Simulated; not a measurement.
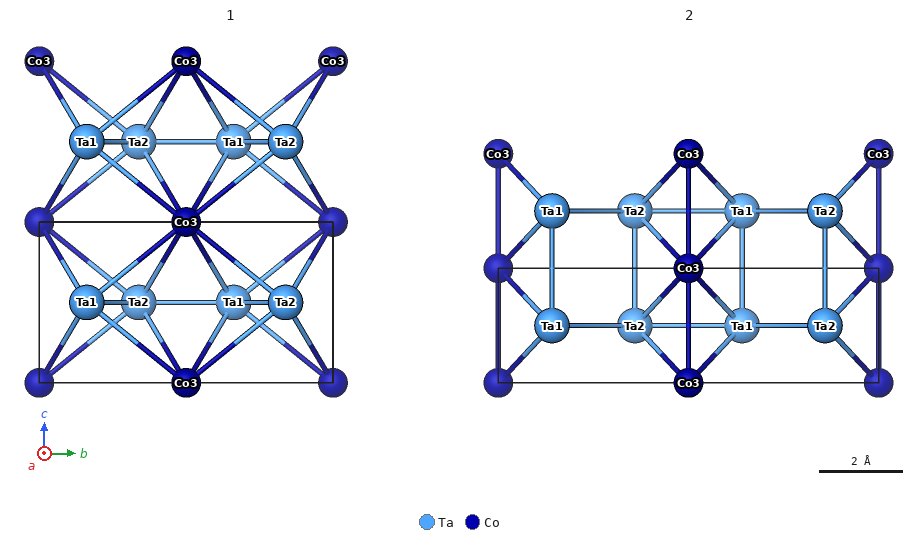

Two geometries of crystalline Ta$_{2}$Co (a generated structure, set up in Cmmm) (coarse preliminary run), drawn at one scale. One is the start of a relaxation, the other its converged end. A ball-and-stick model of the conventional cell (2 times the calculation's cell), repeated 1 × 1 × 2 with one cell outlined, seen along the a axis. Lengths and directions refer to the drawn axes.

The calculation used DFT PBE, scalar-relativistic, plane waves, PAW. Set-up: plane-wave cutoff 420 eV; k-point mesh 6 × 6 × 4; occupations gaussian; smearing width 0.1 eV; collinear spin; cell and atoms relaxed; force threshold 0.04 eV/Å; at most 70 steps.

**Which geometry has the lower energy?**

Structure 2 is the relaxed one. After 15 accepted moves (17 points after the start) the energy has fallen by 1531 meV per atom. Largest force component: 1.7 eV/Å at the start, 0.01 eV/Å at the end. The pressure goes from 17.02 to −0.04 GPa. The SCF was repeated twice at an unchanged geometry on a basis and grid sized afresh for the cell, which shifted the energy by 25.1 meV per atom at most. The largest moves relative to the cell, 0.19 Å, are those of Ta1 and Ta2. Ta1 goes along −b. Co stays in place. The volume changes by −6.7 %, with a 3.811 → 3.853 Å (+1.1 %), b 7.130 → 9.233 Å (+29.5 %), c 3.904 → 2.781 Å (−28.8 %). Some distances before and after: Co3–Co3 3.904 → 2.781 Å, Ta1–Ta1 3.904 → 2.781 Å, Ta1–Ta2 2.284 → 2.786 Å, Ta1–Co3 3.103 → 3.594 Å. The space group stays Cmmm (No. 65).

Limits of the set-up: the k-point mesh is coarse for a cell with partly filled bands.

Run time: the PBE cell relaxation behind this (3 atoms in its input) took 37 s of wall time on 4 threads of Intel Xeon Gold 6455B (Sapphire Rapids), with a peak memory of 0.48 GiB. Command: `dft run input.yaml --threads 4 --pin off --max-ram 8192MiB --backend cpu --events-out ev --progress --plain --runs-dir out`. The host was shared, so the time is rough. The program was a development build.
